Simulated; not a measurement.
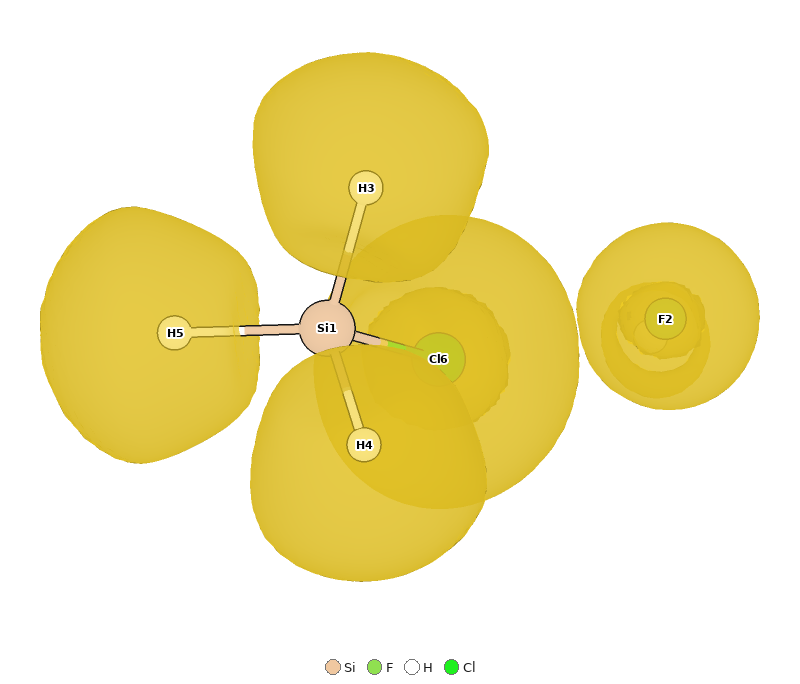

The picture shows: ClH$_{3}$Si···HF. Isosurface of the electron localisation function at 0.75 (yellow), seen from one side. Only the valence region is drawn (cores and ρ < 0.01 e/Å³ removed).

These are results of RKS B3LYP/6-31G* in the program, not measurements.

The calculation's input:

```
crystal:
  periodic: [false, false, false]
  atoms:
    - { symbol: Si, position_ang: [-0.429721, -0.191481, -0.376214] }
    - { symbol: F, position_ang: [0.088605, 0.776103, 2.196467] }
    - { symbol: H, position_ang: [0.741013, -0.862154, 0.217364] }
    - { symbol: H, position_ang: [-0.308013, 1.277253, -0.455272] }
    - { symbol: H, position_ang: [-0.677731, -0.74304, -1.733411] }
    - { symbol: Cl, position_ang: [-2.171372, -0.688254, 0.72649] }
    - { symbol: H, position_ang: [-0.713981, 0.431573, 2.521175] }
basis:
  gaussian: { orbitals: "6-31G*" }
hamiltonian:
  xc: b3lyp
relax:
  f_tol: 0.03
  max_steps: 50
output:
  orbitals: {}
```

Command:

```sh
dft run input.yaml --threads 1 --pin off --max-ram 2048MiB --backend cpu --events-out ev --progress --plain --runs-dir out
```

The fields are those of the run's last geometry, not of the input's.

> Describe the localisation domains.

At this value the surface marks out three regions around hydrogen nuclei, one region on Cl in which the atom's valence shell and bonds are merged and one joined region spread over several atoms (F, H), in which their bonds and any lone pairs are merged.

Values along some short contacts:
Cl6···H7 (2.44 Å): the ELF dips to about 0.05 between them: by its geometry a hydrogen bond between the two molecules, with no shared pair. Si–Cl (2.10 Å): the ELF peaks at about 0.90 between the atoms: a shared but strongly polarised pair.

Timing: the B3LYP/6-31G* relaxation behind this (7 atoms in its input) took 15 s of wall time on one thread of Arm Neoverse V1, with a peak memory of 0.13 GiB. The host was shared with other jobs. The program was a development build.
